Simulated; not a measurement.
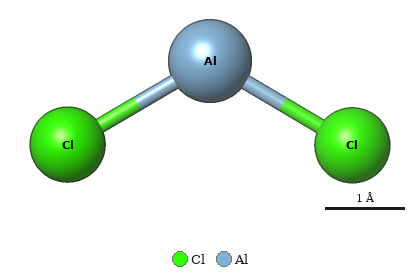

The input geometry (ball-and-stick view, seen on its broad side). Sticks mark near contacts. Bond lengths as drawn: Al–Cl 2.10 Å.

**Single-point calculation, with input and output: AlCl$_{2}$**

- system: AlCl$_{2}$, multiplicity 4
- method: HF/STO-3G, UHF

The geometry is that of the parent species in another charge or spin state. The geometry comes from this level: PBE0-D4/def2-TZVP.

### Input
```yaml
basis:
  gaussian:
    orbitals: STO-3G
crystal:
  periodic: [false, false, false]
  atoms:
    - {symbol: Cl, position_ang: [1.374800, 0.868300, 0.838700]}
    - {symbol: Al, position_ang: [-0.432100, 0.520700, -0.177200]}
    - {symbol: Cl, position_ang: [-0.953600, -1.453800, -0.674700]}
magnetization:
  spin_polarized: true
  initial_magnetization: 3
hamiltonian:
  xc: hf
accuracy: high
```

Run on 1 thread of Arm Neoverse V2, 24 GiB of memory available, shared host.

Launched with:
```bash
dft run input.yaml --threads 1 --pin off --max-ram 2610MiB --events-out events.jsonl --progress --plain --runs-dir runs
```

### The program's output
```
Functional definition: HF
  name "HF"
  exchange = exact_x
  correlation = 0
479 factors; integrals over basis functions are off by at most 1.3e-8 eV
mean field evaluation 1: about -31237.8430 eV, gradient 6.2e0 eV
mean field evaluation 2: about -31237.8946 eV, gradient 6.2e0 eV
mean field evaluation 4: about -31238.5731 eV, gradient 7.0e-1 eV
mean field evaluation 8: about -31238.5993 eV, gradient 2.6e-1 eV
mean field evaluation 16: about -31238.6072 eV, gradient 1.0e-3 eV
mean field evaluation 32: about -31238.9419 eV, gradient 9.7e-3 eV
mean field evaluation 64: about -31237.9709 eV, gradient 7.6e-1 eV
mean field evaluation 96: about -31238.9242 eV, gradient 9.6e-3 eV
mean field evaluation 128: about -31237.8332 eV, gradient 8.2e-2 eV
mean field evaluation 160: about -31238.8420 eV, gradient 1.7e0 eV
mean field -31238.94188851 eV, -1148.0099398876 hartree, gradient 3.7e-8 eV, S^2 3.750643; 7 other end points of the search recorded, 0 dependent functions left out
reference -31238.94188851 eV, -1148.0099398876 hartree; 25, 22 occupied and 2, 5 virtual orbitals, 479 factors
Total energy: -31238.94188851 eV, -1148.0099398876 hartree
```

### Summary

```tsv
quantity	value
outcome	converged
total energy	−1148.009940 hartree
basis functions	27
⟨S²⟩	3.751
SCF solution under orbital rotations	stable
wall time	1.4 s
peak memory	0.079 GiB
```
